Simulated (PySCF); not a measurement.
Single-point calculation, with input and output: C$_{9}$H$_{9}$EuO$_{6}$

- system: C$_{9}$H$_{9}$EuO$_{6}$ (Eu(mal)3)
- method: RKS PBE0, Eu lcecp-1-SVP with ECP52, O def2-SVP, C def2-SVP, H def2-SVP; non-relativistic Hamiltonian with a scalar-relativistic core potential; density fitting (PySCF 2.14.0)

It belongs to a series of runs on one base structure; here: finer grid at the relaxed geometry.

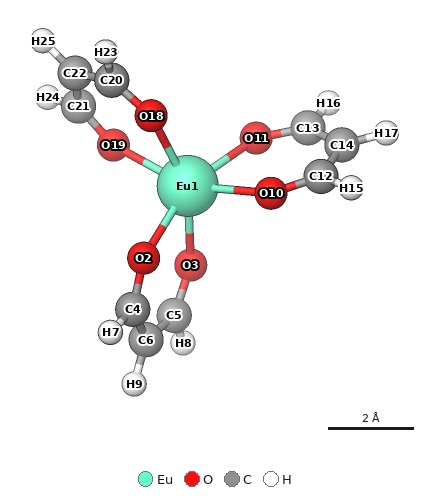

Figure 1. The structure (ball-and-stick view, seen on its broad side; atoms are numbered from 1 in the order of the input). Sticks mark near contacts.

## The input
```python
mol = gto.M(atom='''
Eu     0.00000     0.00000    -0.00000
O      1.86336    -0.60134     1.25690
O      1.86336     0.60135    -1.25690
C      3.11243    -0.52927     1.10842
C      3.11243     0.52930    -1.10842
C      3.78571     0.00002     0.00000
H      3.73603    -0.92520     1.93565
H      3.73602     0.92523    -1.93565
H      4.87638     0.00002     0.00000
O     -0.41091     1.91439     1.25690
O     -1.45246     1.31304    -1.25690
C     -1.09785     2.96008     1.10842
C     -2.01460     2.43079    -1.10842
C     -1.89287     3.27852     0.00000
H     -1.06677     3.69810     1.93565
H     -2.66929     2.77287    -1.93565
H     -2.43821     4.22306     0.00000
O     -1.45245    -1.31305     1.25690
O     -0.41089    -1.91439    -1.25690
C     -2.01458    -2.43081     1.10842
C     -1.09783    -2.96009    -1.10842
C     -1.89284    -3.27853    -0.00000
H     -2.66926    -2.77290     1.93565
H     -1.06674    -3.69811    -1.93565
H     -2.43817    -4.22308    -0.00000''',
    basis={'Eu': 'lcecp-1-SVP', 'O': 'def2-SVP', 'C': 'def2-SVP', 'H': 'def2-SVP'},
    ecp={'Eu': 'lcecp-1-SVP'},
    charge=0, spin=0)
mf = dft.RKS(mol, xc='PBE0')
mf.grids.atom_grid = (75, 302)  # f atoms: at least (60, 302), unpruned
mf = mf.density_fit()  # Eu AutoAux, O def2-universal-JKFIT, C def2-universal-JKFIT, H def2-universal-JKFIT
mf.conv_tol = 1e-09; mf.max_cycle = 55
mf.kernel(dm0)
```

The script is an equivalent of the set-up of the self-consistent field. The run itself was carried out by a driver, which started from the orbitals of the step before it where there was one and computed the further properties.

Command:
```bash
OMP_NUM_THREADS=8 python <driver script>
```

## Log
```
init E= -833.811711064431
  HOMO = -0.250407850976416  LUMO = -0.0599807480831943  gap/eV = 5.18179
cycle= 1 E= -833.81171107858  delta_E= -1.41e-08  |g|= 0.000152  |ddm|= 0.00134
  HOMO = -0.250415499606513  LUMO = -0.0599808283132231  gap/eV = 5.18199
cycle= 2 E= -833.811711061782  delta_E= 1.68e-08  |g|= 0.000313  |ddm|= 0.000462
  HOMO = -0.250413015218964  LUMO = -0.0599816384292164  gap/eV = 5.18190
cycle= 3 E= -833.811711083886  delta_E= -2.21e-08  |g|= 2.49e-05  |ddm|= 0.000323
  HOMO = -0.250411435023759  LUMO = -0.0599813077845593  gap/eV = 5.18187
cycle= 4 E= -833.811711084029  delta_E= -1.43e-10  |g|= 4.2e-06  |ddm|= 2.81e-05
  HOMO = -0.250411678626676  LUMO = -0.0599811475498442  gap/eV = 5.18188
Extra cycle  E= -833.811711084025  delta_E= 4.55e-12  |g|= 7.07e-06  |ddm|= 1.1e-05
converged SCF energy = -833.811711084025
```

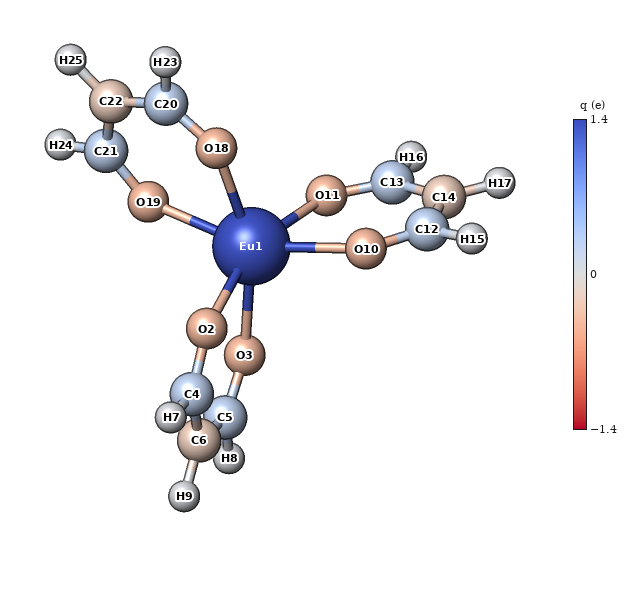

Figure 2. Mulliken charges, as the colour of each atom (ball-and-stick view, seen at a tilt; atoms are numbered from 1 in the order of the input; Mulliken charges depend strongly on the basis). By element: Eu +1.35, O −0.42, C −0.22 to +0.26 and H +0.03 to +0.04 e.

## Results in brief

```json
{"quantity": "outcome", "value": "converged"}
{"quantity": "total energy", "value": "−833.811711 hartree"}
{"quantity": "HOMO", "value": "−6.81 eV"}
{"quantity": "LUMO", "value": "−1.63 eV"}
{"quantity": "largest force (length of the vector)", "value": "0.012 eV/Å"}
{"quantity": "dipole moment", "value": "0.00 D"}
{"quantity": "hardware", "value": "8 threads of Arm Neoverse V1, 24 GiB of memory available, shared host"}
{"quantity": "wall time", "value": "31 s (CPU time 4.1 min)"}
{"quantity": "peak memory", "value": "5.2 GiB"}
```
